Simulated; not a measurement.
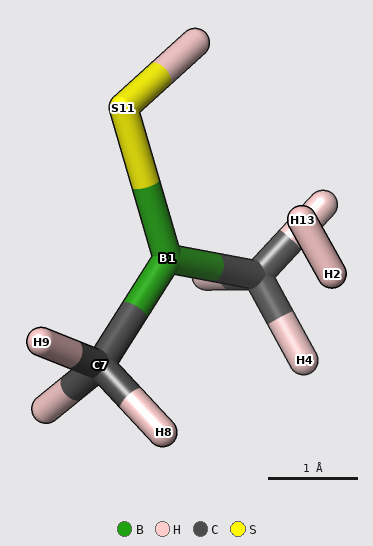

*The input geometry (stick view, seen at a tilt; atoms are numbered from 1 in the order of the input).*

Bond lengths as drawn: B–C 1.57 Å, B–S 1.87 Å, C–H 1.09 to 1.10 Å, H–H 0.71 Å and H–S 1.35 Å.

## Geometry relaxation, with input and output: C2H9BS (part 1 of 2)

C2H9BS, computed with RKS B3LYP-D4/6-31G*.

It belongs to a series of runs on one base structure; here: end point B relaxed. Figures and captions count atoms from 1; the log counts them from 0 in places.

### Input file
```yaml
crystal:
  periodic: [false, false, false]
  atoms:
    - { symbol: B, position_ang: [-0.033397, 0.73214, -0.271112] }
    - { symbol: H, position_ang: [-0.035466, -0.601984, 1.72544] }
    - { symbol: C, position_ang: [1.361937, 0.100214, -0.629375] }
    - { symbol: H, position_ang: [1.308651, -0.98875, -0.749443] }
    - { symbol: H, position_ang: [1.677577, 0.506068, -1.603268] }
    - { symbol: H, position_ang: [2.159667, 0.334774, 0.083271] }
    - { symbol: C, position_ang: [-1.393525, 0.126149, -0.780462] }
    - { symbol: H, position_ang: [-1.481997, -0.929851, -0.492601] }
    - { symbol: H, position_ang: [-2.294725, 0.650395, -0.446106] }
    - { symbol: H, position_ang: [-1.390388, 0.137059, -1.881049] }
    - { symbol: S, position_ang: [-0.142669, 2.358391, 0.636378] }
    - { symbol: H, position_ang: [1.17257, 2.56336, 0.863376] }
    - { symbol: H, position_ang: [-0.118035, 0.077135, 1.906552] }
basis:
  gaussian: { orbitals: "6-31G*" }
hamiltonian:
  xc: b3lyp
  dispersion: d4
relax:
  f_tol: 0.03
  max_steps: 50
```

Machine: 2 threads of Arm Neoverse V1, 24 GiB of memory available, shared host.

Command:
```bash
dft run input.yaml --threads 2 --pin off --max-ram 3072MiB --backend cpu --events-out ev --progress --plain --runs-dir out
```

### Output
```
The last accepted step is kept in [file] (removed where the run ends without a failure and the disk answers)
Engine: dft, aarch64-unknown-linux-gnu
Functional definition: B3LYP
  parameter a0 = 0.2
  parameter ax = 0.72
  parameter ac = 0.81
  exchange = (1 - a0 - ax)*slater_x + ax*b88_x + a0*exact_x
  correlation = (1 - ac)*vwn_rpa_c + ac*lyp_c
984 factors; integrals over basis functions are off by at most 4.9e-4 eV
mean field evaluation 1: about -13726.0819 eV, gradient 5.4e1 eV
mean field evaluation 2: about -13723.8833 eV, gradient 5.9e1 eV
mean field evaluation 4: about -13733.0622 eV, gradient 2.3e0 eV
mean field evaluation 8: about -13733.0816 eV, gradient 5.0e-2 eV
mean field -13733.08161775 eV, -504.6814408351 hartree, gradient 5.3e-5 eV, S^2 0.000000; 0 other end points of the search recorded, 0 dependent functions left out
the calculation of the forces begins
reference -13733.08184347 eV, -504.6814491303 hartree; 21, 21 occupied and 61, 61 virtual orbitals, 984 factors
relax step   1: F+E_penalty+E_count = -13733.48175004 eV  Δ(F+E_penalty+E_count) = +0.000e0 eV  max|allowed force component| = 1.593e0 eV/Å  Δτ_max = 0.0000 Å  (25 SCF iters, accepted)
these checks for a lower state are left out or cut short: starts, cluster_reference, orbital_swaps, neighbouring_geometries, increment
984 factors; integrals over basis functions are off by at most 4.9e-4 eV
mean field evaluation 16: about -13733.1621 eV, gradient 3.4e0 eV
mean field -13733.23385073 eV, -504.6870352943 hartree, gradient 9.5e-6 eV, S^2 0.000000; 0 other end points of the search recorded, 0 dependent functions left out
[... from here on the field's lines of each further geometry are left out, up to the last ...]
relax step   2: F+E_penalty+E_count = -13733.62779964 eV  Δ(F+E_penalty+E_count) = -1.460e-1 eV  max|allowed force component| = 4.290e-1 eV/Å  Δτ_max = 0.1949 Å  (28 SCF iters, accepted)
relax step   3: F+E_penalty+E_count = -13733.67860904 eV  Δ(F+E_penalty+E_count) = -5.081e-2 eV  max|allowed force component| = 3.515e-1 eV/Å  Δτ_max = 0.2000 Å  (28 SCF iters, accepted)
relax step   4: F+E_penalty+E_count = -13733.71138476 eV  Δ(F+E_penalty+E_count) = -3.278e-2 eV  max|allowed force component| = 1.725e-1 eV/Å  Δτ_max = 0.1937 Å  (27 SCF iters, accepted)
relax step   5: F+E_penalty+E_count = -13733.71866289 eV  Δ(F+E_penalty+E_count) = -7.278e-3 eV  max|allowed force component| = 1.443e-1 eV/Å  Δτ_max = 0.1266 Å  (27 SCF iters, accepted)
relax step   6: F+E_penalty+E_count = -13733.71980202 eV  Δ(F+E_penalty+E_count) = -1.139e-3 eV  max|allowed force component| = 1.006e-1 eV/Å  Δτ_max = 0.1278 Å  (26 SCF iters, accepted)
relax step   7: F+E_penalty+E_count = -13733.72378809 eV  Δ(F+E_penalty+E_count) = -3.986e-3 eV  max|allowed force component| = 5.533e-2 eV/Å  Δτ_max = 0.0867 Å  (28 SCF iters, accepted)
relax step   8: F+E_penalty+E_count = -13733.72537438 eV  Δ(F+E_penalty+E_count) = -1.586e-3 eV  max|allowed force component| = 8.106e-2 eV/Å  Δτ_max = 0.0824 Å  (27 SCF iters, accepted)
relax step   9: F+E_penalty+E_count = -13733.72612761 eV  Δ(F+E_penalty+E_count) = -7.532e-4 eV  max|allowed force component| = 7.512e-2 eV/Å  Δτ_max = 0.0343 Å  (22 SCF iters, accepted)
relax step  10: F+E_penalty+E_count = -13733.72665470 eV  Δ(F+E_penalty+E_count) = -5.271e-4 eV  max|allowed force component| = 1.640e-1 eV/Å  Δτ_max = 0.0430 Å  (27 SCF iters, accepted)
relax step  11: F+E_penalty+E_count = -13733.72715405 eV  Δ(F+E_penalty+E_count) = -4.993e-4 eV  max|allowed force component| = 9.830e-2 eV/Å  Δτ_max = 0.0178 Å  (23 SCF iters, accepted)
relax step  12: F+E_penalty+E_count = -13733.72767274 eV  Δ(F+E_penalty+E_count) = -5.187e-4 eV  max|allowed force component| = 5.673e-3 eV/Å  Δτ_max = 0.0236 Å  (27 SCF iters, accepted)
relax step  13: F+E_penalty+E_count = -13733.72792160 eV  Δ(F+E_penalty+E_count) = -2.489e-4 eV  max|allowed force component| = 2.006e-2 eV/Å  Δτ_max = 0.0383 Å  (27 SCF iters, accepted)
the calculation of the forces begins
reference -13733.36051622 eV, -504.6916901650 hartree; 21, 21 occupied and 61, 61 virtual orbitals, 984 factors
relax step  14: F+E_penalty+E_count = -13733.72800923 eV  Δ(F+E_penalty+E_count) = -8.763e-5 eV  max|allowed force component| = 1.791e-2 eV/Å  Δτ_max = 0.0306 Å  (27 SCF iters, accepted)
```

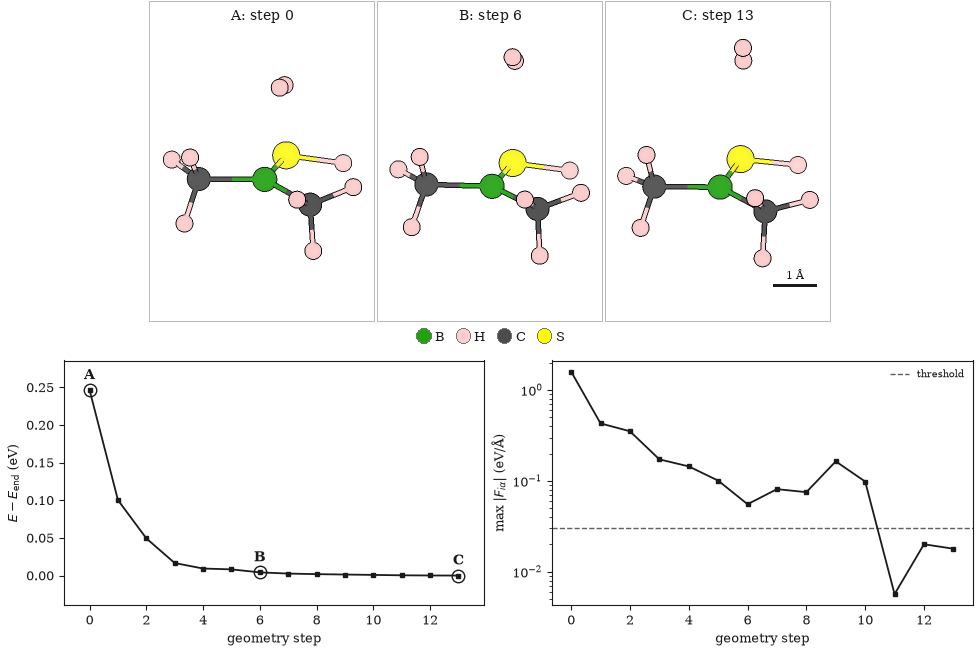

*Frames of the relaxation (ball-and-stick view, seen at a tilt) above the curves, on which the letters mark them (the first geometry is step 0 here and step 1 in the log).*

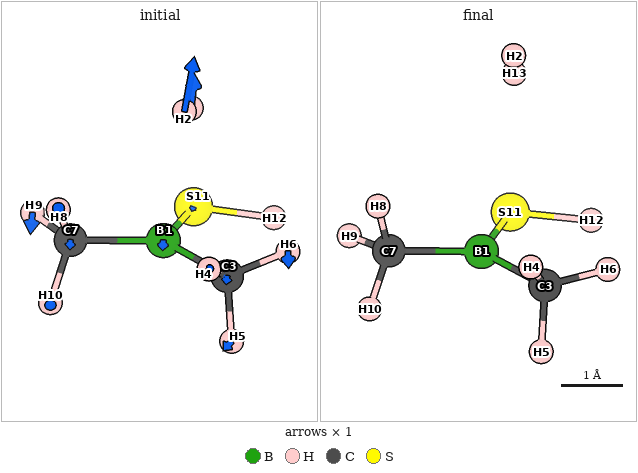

*Before (left) and after (right) the relaxation, at one scale (ball-and-stick view, seen at a tilt). The blue arrows give the displacements, at true length.*

The energy falls by 0.246 eV in 13 geometry steps. Largest force component: 1.6 eV/Å at the start, 0.018 eV/Å at the end. The atom that moves furthest after the best rigid fit is H2 (1.00 Å). By element the largest moves are H 1.00 Å, B 0.21 Å, C 0.19 Å, S 0.10 Å. Among the contacts that change: B1–S11 1.866 → 1.815 Å, H2–H13 0.708 → 0.743 Å. Among the angles that change: B1–C7–H10 108.5° → 110.9°, B1–C7–H8 110.8° → 108.6°. (Atoms are counted from 1 in the order of the input.)

```
984 factors; integrals over basis functions are off by at most 4.8e-4 eV
mean field -13733.36027798 eV, -504.6916814098 hartree, gradient 5.9e-6 eV, S^2 0.000000; 1 other end points of the search recorded, 0 dependent functions left out
the calculation of the forces begins
reference -13733.36051622 eV, -504.6916901650 hartree; 21, 21 occupied and 61, 61 virtual orbitals, 984 factors
Total energy: -13733.72824747 eV, -504.7052040392 hartree
Atom 0 at    -0.023785     0.866376    -0.429673 Å, force    -0.005161     0.015758     0.003641 eV/Å
Atom 1 at    -0.044090    -1.087801     2.603420 Å, force     0.000460    -0.000028     0.001140 eV/Å
Atom 2 at     1.365546     0.208761    -0.773620 Å, force     0.011015     0.001029    -0.013721 eV/Å
Atom 3 at     1.316652    -0.885576    -0.697398 Å, force     0.002269     0.011316    -0.000065 eV/Å
Atom 4 at     1.601656     0.425875    -1.827317 Å, force    -0.001783    -0.005925     0.017912 eV/Å
Atom 5 at     2.210679     0.560191    -0.171903 Å, force    -0.011596    -0.005112    -0.006717 eV/Å
Atom 6 at    -1.377030     0.239538    -0.940010 Å, force     0.002226    -0.002646     0.014360 eV/Å
Atom 7 at    -1.548583    -0.707536    -0.406968 Å, force    -0.003150    -0.001968    -0.004229 eV/Å
Atom 8 at    -2.264587     0.863965    -0.794766 Å, force     0.001907    -0.000532    -0.001913 eV/Å
Atom 9 at    -1.310060    -0.024151    -2.003969 Å, force     0.000933     0.001590    -0.002191 eV/Å
Atom 10 at    -0.158671     2.384295     0.555513 Å, force     0.009275    -0.010298    -0.011082 eV/Å
Atom 11 at     1.148265     2.593681     0.830323 Å, force    -0.005867    -0.002703     0.002446 eV/Å
Atom 12 at    -0.125793    -0.372519     2.417969 Å, force    -0.000528    -0.000482     0.000420 eV/Å
Dipole moment:     0.198787    -0.178774    -0.119274 e Å
```

### Trajectory as extended XYZ (Å, eV, eV/Å), 14 frames, from step=1 to step=14
```
13
Properties=species:S:1:pos:R:3:forces:R:3 step=1 energy=-13733.48175
B    -0.0334    0.7321   -0.2711   -0.0455   0.8153   0.0912
H    -0.0355   -0.6020    1.7254    0.1611  -1.5932  -0.1136
C     1.3619    0.1002   -0.6294    0.0080   0.0034  -0.0177
H     1.3087   -0.9888   -0.7494    0.0034   0.0044   0.0055
H     1.6776    0.5061   -1.6033   -0.0079  -0.0042   0.0075
H     2.1597    0.3348    0.0833    0.0041  -0.0050  -0.0017
C    -1.3935    0.1261   -0.7805    0.0045   0.0085  -0.0069
H    -1.4820   -0.9299   -0.4926    0.0045   0.0055  -0.0047
H    -2.2947    0.6504   -0.4461    0.0160  -0.0010   0.0036
H    -1.3904    0.1371   -1.8810   -0.0042  -0.0009   0.0138
S    -0.1427    2.3584    0.6364   -0.0042  -0.3563  -0.5251
H     1.1726    2.5634    0.8634    0.0304   0.0012  -0.0021
H    -0.1180    0.0771    1.9066   -0.1702   1.1222   0.5503
13
Properties=species:S:1:pos:R:3:forces:R:3 step=2 energy=-13733.62780
B    -0.0310    0.7914   -0.3262   -0.0615   0.3497   0.2384
H    -0.0369   -0.7456    1.8572    0.0130  -0.2009   0.1092
C     1.3594    0.1202   -0.6411   -0.0137   0.0187  -0.0327
H     1.2912   -0.9709   -0.7403   -0.0331   0.0469   0.0124
H     1.6956    0.5007   -1.6179    0.0405  -0.0049  -0.0072
H     2.1516    0.3519    0.0790   -0.0024   0.0290  -0.0075
C    -1.3902    0.1470   -0.7939    0.0097   0.0678  -0.0923
H    -1.4602   -0.9055   -0.4848    0.0577   0.0625   0.0112
H    -2.2939    0.6629   -0.4545   -0.0005   0.0150  -0.0144
H    -1.4041    0.1347   -1.8940   -0.0458  -0.0144  -0.0201
S    -0.1386    2.4263    0.5309    0.1322  -0.4290  -0.2466
H     1.1711    2.5779    0.8431   -0.0762   0.0541  -0.0798
H    -0.1239   -0.0260    2.0039   -0.0197   0.0055   0.1295
13
Properties=species:S:1:pos:R:3:forces:R:3 step=3 energy=-13733.67861
B    -0.0369    0.7916   -0.3092    0.0577   0.2530  -0.3515
H    -0.0284   -0.8828    2.0025    0.0095  -0.1405   0.0561
C     1.3567    0.1385   -0.6366    0.0146  -0.0782   0.0142
H     1.2878   -0.9520   -0.7228    0.0450  -0.0234  -0.0064
H     1.6903    0.5108   -1.6177   -0.0279  -0.0134  -0.0036
H     2.1504    0.3846    0.0769   -0.0010  -0.0157   0.0137
C    -1.3927    0.1780   -0.8204   -0.0035  -0.1029   0.0904
H    -1.4706   -0.8669   -0.4940   -0.0652  -0.0387  -0.0115
H    -2.2953    0.7082   -0.5007   -0.0097  -0.0025  -0.0039
H    -1.3925    0.1492   -1.9207    0.0366   0.0170   0.0357
S    -0.1405    2.4080    0.5032    0.1620   0.1655   0.0839
H     1.1835    2.6536    0.6953   -0.2036  -0.0572   0.0071
H    -0.1216   -0.1557    2.1057   -0.0145   0.0371   0.0758
```
